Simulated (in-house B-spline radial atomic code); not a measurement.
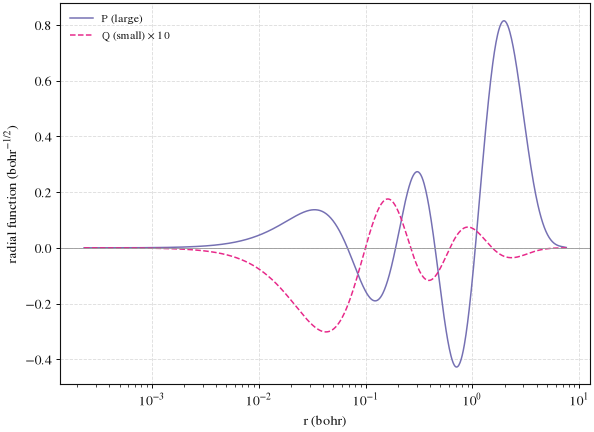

System: the Rn⁴⁺ ion, configuration [Xe] 4f14 5d10 6s2 6p2 (open shells shared over both j by 2j + 1). Theory: Dirac-Hartree-Fock, average of configuration, Fermi nucleus, basis-set limit (computed with an in-house B-spline radial code).

The plot shows the large and small radial components of the 6p3/2 spinor.

Q: Describe it and give its main numbers.

Answer: The spinor has κ = −2: the large component has l = 1 and 4 radial nodes (r = 0.0677, 0.191, 0.447 and 1.06 bohr), the small one has l = 2. The small component carries 0.013 % of the norm; ⟨r⟩ = 2.16 bohr and the eigenvalue is −48.0 eV.

A run of the calculation behind this took 1.7 s of wall time on one thread (processor not recorded).
